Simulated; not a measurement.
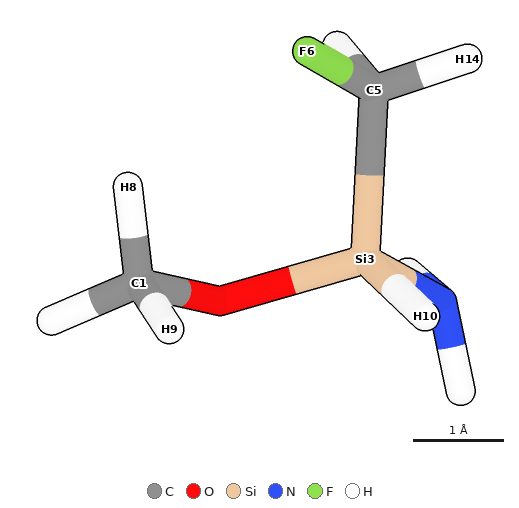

Figure 1. The starting structure (stick view, seen at a tilt; atoms are numbered from 1 in the order of the input).

**Nudged elastic band, with input and output: C2H8FNOSi**

- system: C2H8FNOSi, SMILES CO[SiH](N)CF
- method: RKS PBE0-D4/cc-pVDZ

One setting was made poor on purpose. It belongs to a series of runs on one base structure; here: band between the two ends. Figures and captions count atoms from 1; the log counts them from 0 in places.

Input
```yaml
crystal:
  periodic: [false, false, false]
  atoms:
    - { symbol: C, position_ang: [-1.079289, -1.208591, 1.426775] }
    - { symbol: O, position_ang: [0.167799, -0.967437, 0.807696] }
    - { symbol: Si, position_ang: [0.550818, 0.490768, 0.055596] }
    - { symbol: "N", position_ang: [2.185209, 0.501566, -0.519541] }
    - { symbol: C, position_ang: [-0.581863, 0.730785, -1.446999] }
    - { symbol: F, position_ang: [-1.916608, 0.655487, -1.033032] }
    - { symbol: H, position_ang: [-1.055466, -2.219579, 1.861413] }
    - { symbol: H, position_ang: [-1.912236, -1.148153, 0.706742] }
    - { symbol: H, position_ang: [-1.276765, -0.488157, 2.242653] }
    - { symbol: H, position_ang: [0.383601, 1.62333, 1.023637] }
    - { symbol: H, position_ang: [2.905826, 0.588854, 0.192652] }
    - { symbol: H, position_ang: [2.445992, -0.252501, -1.150649] }
    - { symbol: H, position_ang: [-0.411285, -0.047657, -2.212579] }
    - { symbol: H, position_ang: [-0.418734, 1.712084, -1.925762] }
basis:
  gaussian: { orbitals: cc-pVDZ }
hamiltonian:
  xc: pbe0
  dispersion: d4
neb:
  order_check: false
  images: 5
  f_tol: 0.2
  max_iterations: 60
  initial_path: idpp
  final_atoms:
    - { symbol: C, position_ang: [-1.07899037, -1.20869153, 1.42789533] }
    - { symbol: O, position_ang: [0.16250513, -0.97468747, 0.79546561] }
    - { symbol: Si, position_ang: [0.54954195, 0.48671715, 0.05187554] }
    - { symbol: "N", position_ang: [2.18633935, 0.50092315, -0.51636686] }
    - { symbol: C, position_ang: [-0.5806867, 0.7341535, -1.45093254] }
    - { symbol: F, position_ang: [-1.91466505, 0.65189471, -1.03503204] }
    - { symbol: H, position_ang: [-1.05133341, -2.21402365, 1.87473023] }
    - { symbol: H, position_ang: [-1.9176759, -1.15747831, 0.71413755] }
    - { symbol: H, position_ang: [-1.2704447, -0.47851178, 2.23623753] }
    - { symbol: H, position_ang: [0.37828373, 1.61313609, 1.02637348] }
    - { symbol: H, position_ang: [2.45171346, -0.24866203, -1.15091787] }
    - { symbol: H, position_ang: [2.90314524, 0.58524655, 0.20024641] }
    - { symbol: H, position_ang: [-0.40927491, -0.03847661, -2.22208912] }
    - { symbol: H, position_ang: [-0.42145882, 1.71925924, -1.92302125] }
```

Launched with:
```bash
dft run input.yaml --threads 2 --pin off --max-ram 3072MiB --backend cpu --events-out ev --progress --plain --runs-dir out
```

What the program printed
```
Engine: dft, x86_64-unknown-linux-gnu
Functional definition: PBE0
  parameter a = 0.25
  parameter kappa = 0.804
  parameter beta = 0.06672455060314922
  exchange = (1 - a)*pbe_x(kappa = kappa, mu = beta*pi^2/3) + a*exact_x
  correlation = pbe_c(beta = beta)
1359 factors; integrals over basis functions are off by at most 3.5e-4 eV
mean field evaluation 1: about -16316.6718 eV, gradient 6.4e1 eV
mean field evaluation 2: about -16311.1817 eV, gradient 8.2e1 eV
mean field evaluation 4: about -16324.8395 eV, gradient 3.4e0 eV
mean field evaluation 8: about -16324.9176 eV, gradient 9.3e-2 eV
mean field evaluation 16: about -16324.9177 eV, gradient 1.6e-5 eV
mean field -16324.91766232 eV, -599.9296586635 hartree, gradient 1.6e-5 eV, S^2 0.000000; 0 other end points of the search recorded, 0 dependent functions left out
the calculation of the forces begins
reference -16324.91769128 eV, -599.9296597278 hartree; 29, 29 occupied and 99, 99 virtual orbitals, 1359 factors
1359 factors; integrals over basis functions are off by at most 7.4e-4 eV
mean field evaluation 32: about -16324.9178 eV, gradient 1.6e-5 eV
mean field -16324.91775813 eV, -599.9296621845 hartree, gradient 1.6e-5 eV, S^2 0.000000; 0 other end points of the search recorded, 0 dependent functions left out
[... from here on the field's lines of each further geometry are left out, up to the last ...]
NEB iter   1: max|band force component| = 1.379e0 eV/Å  barrier→ = 0.2704 eV  barrier← = 0.2704 eV  Δτ_max = 0.1058 Å  (188 SCF iters)
NEB iter   2: max|band force component| = 8.356e-1 eV/Å  barrier→ = 0.1833 eV  barrier← = 0.1833 eV  Δτ_max = 0.1327 Å  (144 SCF iters)
NEB iter   3: max|band force component| = 2.348e-1 eV/Å  barrier→ = 0.1360 eV  barrier← = 0.1360 eV  CI = image 3  Δτ_max = 0.1717 Å  (143 SCF iters)
NEB iter   4: max|band force component| = 3.342e-1 eV/Å  barrier→ = 0.1296 eV  barrier← = 0.1297 eV  CI = image 3  Δτ_max = 0.0516 Å  (144 SCF iters)
NEB iter   5: max|band force component| = 2.254e-1 eV/Å  barrier→ = 0.1197 eV  barrier← = 0.1198 eV  CI = image 3  Δτ_max = 0.0874 Å  (146 SCF iters)
NEB iter   6: max|band force component| = 2.071e-1 eV/Å  barrier→ = 0.1186 eV  barrier← = 0.1187 eV  CI = image 3  Δτ_max = 0.1727 Å  (144 SCF iters)
the calculation of the forces begins
reference -16324.90211060 eV, -599.9290871486 hartree; 29, 29 occupied and 99, 99 virtual orbitals, 1359 factors
1359 factors; integrals over basis functions are off by at most 6.7e-4 eV
mean field -16324.80573756 eV, -599.9255455046 hartree, gradient 7.0e-6 eV, S^2 0.000000; 1 other end points of the search recorded, 0 dependent functions left out
the calculation of the forces begins
reference -16324.80576646 eV, -599.9255465666 hartree; 29, 29 occupied and 99, 99 virtual orbitals, 1359 factors
NEB iter   7: max|band force component| = 1.623e-1 eV/Å  barrier→ = 0.1130 eV  barrier← = 0.1130 eV  CI = image 3  Δτ_max = 0.0000 Å  (284 SCF iters)
```

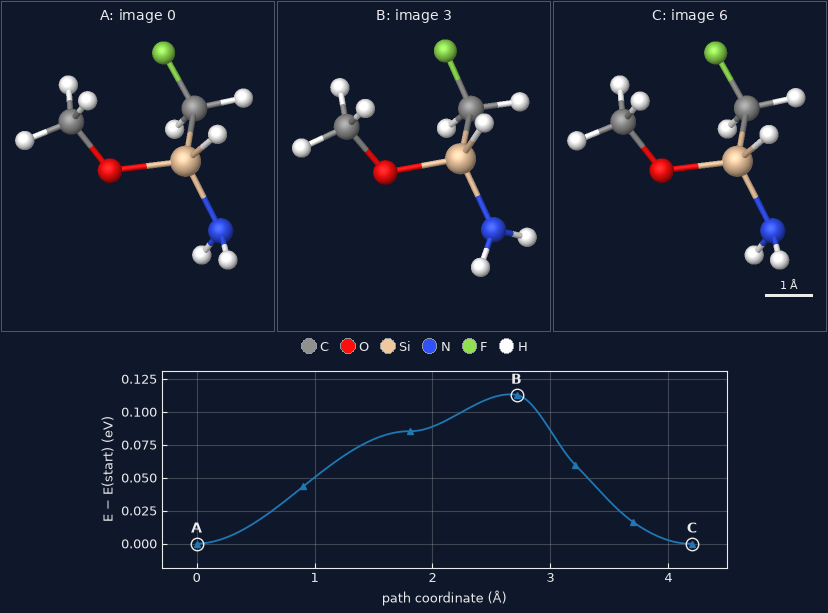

Figure 2. Images of the last band (counted from 0; ball-and-stick, seen at a tilt) above the energy along the path; the line is a cubic interpolation that uses the forces. The highest image is number 3, 0.113 eV above the start and 0.113 eV above the end (the climbing image); start and end have the same energy. The path is 4.20 Å long. The band converged in 7 iterations.

```
Total energy: -16325.04423117 eV, -599.9343099832 hartree
Atom 0 at    -1.186235    -1.374217     1.234512 Å, force     0.000295     0.006574    -0.008680 eV/Å
Atom 1 at     0.037285    -1.150922     0.566984 Å, force     0.000419    -0.011225    -0.013529 eV/Å
Atom 2 at     0.526145     0.398275     0.129912 Å, force    -0.024886     0.005220    -0.006025 eV/Å
Atom 3 at     2.193236     0.272486    -0.272462 Å, force    -0.162023    -0.026291     0.044186 eV/Å
Atom 4 at    -0.428655     1.009477    -1.392712 Å, force    -0.016502     0.006649     0.005909 eV/Å
Atom 5 at    -1.770200     1.139405    -1.013131 Å, force     0.012888    -0.001933    -0.004607 eV/Å
Atom 6 at    -1.231863    -2.435846     1.520023 Å, force     0.001005    -0.002948     0.001443 eV/Å
Atom 7 at    -2.049991    -1.145684     0.586707 Å, force    -0.006351    -0.000702    -0.001746 eV/Å
Atom 8 at    -1.276951    -0.764048     2.152106 Å, force     0.005444     0.006267     0.003119 eV/Å
Atom 9 at     0.174043     1.300516     1.280898 Å, force     0.019817     0.002114     0.005312 eV/Å
Atom 10 at     2.635289     0.784595    -1.022274 Å, force     0.063586    -0.046138     0.022370 eV/Å
Atom 11 at     2.814393    -0.329075     0.252717 Å, force     0.093394     0.069394    -0.052195 eV/Å
Atom 12 at    -0.369583     0.280164    -2.219187 Å, force     0.002360    -0.003947    -0.004703 eV/Å
Atom 13 at    -0.079913     1.985673    -1.775493 Å, force     0.010554    -0.003033     0.009147 eV/Å
Dipole moment:     0.396074     0.059193    -0.119578 e Å
this run last wrote the band of iteration 7 to [file]
```

The last band as extended XYZ (Å, eV, eV/Å)
```
14
Properties=species:S:1:pos:R:3:forces:R:3 image=0 energy=-16325.15716
C    -1.0793   -1.2086    1.4268   -0.0014   0.0007   0.0034
O     0.1678   -0.9674    0.8077   -0.0050   0.0002  -0.0014
Si    0.5508    0.4908    0.0556   -0.0022   0.0016  -0.0008
N     2.1852    0.5016   -0.5195   -0.0029  -0.0006   0.0040
C    -0.5819    0.7308   -1.4470    0.0083  -0.0011  -0.0045
F    -1.9166    0.6555   -1.0330   -0.0019  -0.0007   0.0036
H    -1.0555   -2.2196    1.8614   -0.0012   0.0078  -0.0022
H    -1.9122   -1.1482    0.7067    0.0061  -0.0012   0.0069
H    -1.2768   -0.4882    2.2427    0.0007  -0.0062  -0.0072
H     0.3836    1.6233    1.0236   -0.0001  -0.0013   0.0003
H     2.9058    0.5889    0.1927    0.0001  -0.0005  -0.0017
H     2.4460   -0.2525   -1.1506    0.0028   0.0002  -0.0005
H    -0.4113   -0.0477   -2.2126   -0.0017   0.0016  -0.0005
H    -0.4187    1.7121   -1.9258   -0.0015  -0.0003   0.0007
14
Properties=species:S:1:pos:R:3:forces:R:3 image=1 energy=-16325.11376
C    -1.0964   -1.2695    1.3183    0.0065   0.0101  -0.0020
O     0.1852   -0.9673    0.8054    0.0205   0.0024  -0.0055
Si    0.5743    0.4898    0.0584   -0.0180  -0.0055   0.0047
N     2.2002    0.3745   -0.5450   -0.0109   0.0194   0.0338
C    -0.6142    0.7962   -1.3875    0.0056  -0.0059   0.0029
F    -1.9239    0.9167   -0.9050    0.0090  -0.0176   0.0003
H    -1.1089   -2.3329    1.6011   -0.0001  -0.0001  -0.0034
H    -1.8948   -1.0870    0.5800    0.0013   0.0079  -0.0046
H    -1.3187   -0.6711    2.2203   -0.0080   0.0021   0.0022
H     0.4705    1.6501    1.0054    0.0067   0.0249  -0.0009
H     2.8842    0.9341   -0.0441    0.0206  -0.0148   0.0392
H     2.5645   -0.5709   -0.6362   -0.0227  -0.0094  -0.0630
H    -0.5862   -0.0223   -2.1284    0.0001  -0.0090   0.0028
H    -0.3489    1.7304   -1.9142   -0.0107  -0.0044  -0.0066
14
Properties=species:S:1:pos:R:3:forces:R:3 image=2 energy=-16325.07183
C    -1.1303   -1.3177    1.2587    0.0381   0.0050  -0.0013
O     0.1393   -1.0659    0.6914    0.0017   0.0182  -0.0340
Si    0.5649    0.4376    0.0696   -0.0230  -0.0904   0.0437
N     2.1912    0.2004   -0.5218   -0.1434   0.0431   0.0670
C    -0.5557    0.9022   -1.3844    0.0007   0.0255  -0.0396
F    -1.8640    1.0926   -0.9228    0.0556  -0.0205   0.0096
H    -1.1812   -2.3862    1.5157   -0.0039  -0.0046  -0.0018
H    -1.9517   -1.0819    0.5612    0.0065   0.0155  -0.0148
H    -1.2859   -0.7328    2.1834   -0.0014   0.0083   0.0012
H     0.3882    1.4895    1.1324    0.0215   0.0205   0.0115
H     2.7762    1.0326   -0.5168    0.0544  -0.0293  -0.0090
H     2.6754   -0.5374   -0.0121    0.0260   0.0199  -0.0210
H    -0.5595    0.1051   -2.1479   -0.0161  -0.0141   0.0035
H    -0.2199    1.8327   -1.8778   -0.0166   0.0029  -0.0150
14
Properties=species:S:1:pos:R:3:forces:R:3 image=3 energy=-16325.04420
C    -1.1862   -1.3742    1.2345    0.0003   0.0066  -0.0087
O     0.0373   -1.1509    0.5670    0.0004  -0.0112  -0.0135
Si    0.5261    0.3983    0.1299   -0.0249   0.0052  -0.0060
N     2.1932    0.2725   -0.2725   -0.1620  -0.0263   0.0442
C    -0.4287    1.0095   -1.3927   -0.0165   0.0066   0.0059
F    -1.7702    1.1394   -1.0131    0.0129  -0.0019  -0.0046
H    -1.2319   -2.4358    1.5200    0.0010  -0.0029   0.0014
H    -2.0500   -1.1457    0.5867   -0.0064  -0.0007  -0.0017
H    -1.2770   -0.7640    2.1521    0.0054   0.0063   0.0031
H     0.1740    1.3005    1.2809    0.0198   0.0021   0.0053
H     2.6353    0.7846   -1.0223    0.0636  -0.0461   0.0224
H     2.8144   -0.3291    0.2527    0.0934   0.0694  -0.0522
H    -0.3696    0.2802   -2.2192    0.0024  -0.0039  -0.0047
H    -0.0799    1.9857   -1.7755    0.0106  -0.0030   0.0091
14
Properties=species:S:1:pos:R:3:forces:R:3 image=4 energy=-16325.09710
C    -1.1996   -1.4163    1.1534    0.0139   0.0086  -0.0238
O     0.0423   -1.1562    0.5320    0.0108   0.0201  -0.0279
Si    0.5295    0.4195    0.1771   -0.0189  -0.0557   0.0935
N     2.2299    0.4630   -0.1485   -0.0127   0.0381  -0.0562
C    -0.3932    1.0553   -1.3535   -0.0319   0.0536  -0.0083
F    -1.7499    1.1242   -1.0175   -0.0119  -0.0123   0.0000
H    -1.2372   -2.4844    1.4150    0.0026  -0.0038  -0.0046
H    -2.0455   -1.1851    0.4835   -0.0029  -0.0044  -0.0022
H    -1.3281   -0.8281    2.0809    0.0013   0.0056   0.0035
H     0.1604    1.2631    1.3610    0.0071   0.0060  -0.0090
H     2.5060    0.4762   -1.1258    0.0162  -0.0890   0.0015
H     2.8216   -0.1882    0.3605   -0.0040   0.0401   0.0171
H    -0.2862    0.3694   -2.2126    0.0219  -0.0080   0.0081
H    -0.0629    2.0584   -1.6769    0.0085   0.0011   0.0084
14
Properties=species:S:1:pos:R:3:forces:R:3 image=5 energy=-16325.14093
C    -1.2137   -1.4563    1.0665   -0.0021  -0.0012  -0.0135
O     0.0436   -1.1668    0.4917    0.0013   0.0167  -0.0037
Si    0.5402    0.4171    0.1941   -0.0020   0.0003   0.0432
N     2.2293    0.5020   -0.1815    0.0206  -0.0198  -0.0404
C    -0.4084    1.1051   -1.2960   -0.0136   0.0035  -0.0104
F    -1.7731    1.0707   -0.9877   -0.0035  -0.0092   0.0004
H    -1.2468   -2.5313    1.2995   -0.0005  -0.0003  -0.0048
H    -2.0409   -1.2156    0.3774   -0.0006   0.0000  -0.0006
H    -1.3764   -0.8951    2.0057    0.0004   0.0021  -0.0018
H     0.2426    1.2348    1.4153    0.0173  -0.0111  -0.0035
H     2.4961    0.1873   -1.1113   -0.0096  -0.0338   0.0131
H     2.8659    0.0813    0.4914   -0.0060   0.0433   0.0187
H    -0.2437    0.4922   -2.2005    0.0025   0.0079  -0.0065
H    -0.1277    2.1453   -1.5360   -0.0042   0.0014   0.0097
14
Properties=species:S:1:pos:R:3:forces:R:3 image=6 energy=-16325.15721
C    -1.0841   -1.2089    1.4239   -0.0005  -0.0003   0.0006
O     0.1593   -0.9756    0.7950   -0.0001  -0.0006   0.0016
Si    0.5499    0.4861    0.0538    0.0018  -0.0003  -0.0006
N     2.1883    0.4991   -0.5100    0.0002   0.0012   0.0081
C    -0.5760    0.7361   -1.4518    0.0017  -0.0001  -0.0036
F    -1.9112    0.6549   -1.0396   -0.0011   0.0001   0.0006
H    -1.0587   -2.2146    1.8699   -0.0002   0.0004   0.0001
H    -1.9208   -1.1561    0.7079    0.0018   0.0002   0.0007
H    -1.2770   -0.4792    2.2324   -0.0008  -0.0009  -0.0012
H     0.3772    1.6118    1.0289    0.0006   0.0001  -0.0005
H     2.4546   -0.2502   -1.1445   -0.0006   0.0016   0.0013
H     2.9032    0.5820    0.2086   -0.0029  -0.0025  -0.0079
H    -0.4033   -0.0360   -2.2232    0.0006   0.0003   0.0007
H    -0.4144    1.7215   -1.9226   -0.0005   0.0006   0.0003
```

Results in brief

| quantity | value |
| --- | --- |
| outcome | converged |
| highest image above the start | 0.113 eV |
| highest image above the end | 0.113 eV |
| hardware | 2 threads of AMD EPYC (Zen 4), 16 GiB of memory available, shared host |
| wall time | 1.8 min (CPU time 3.5 min) |
| peak memory | 0.34 GiB |

Remarks

A deliberately poor setting: loose force. Whether the highest image is a saddle point, and of what order, was not checked.
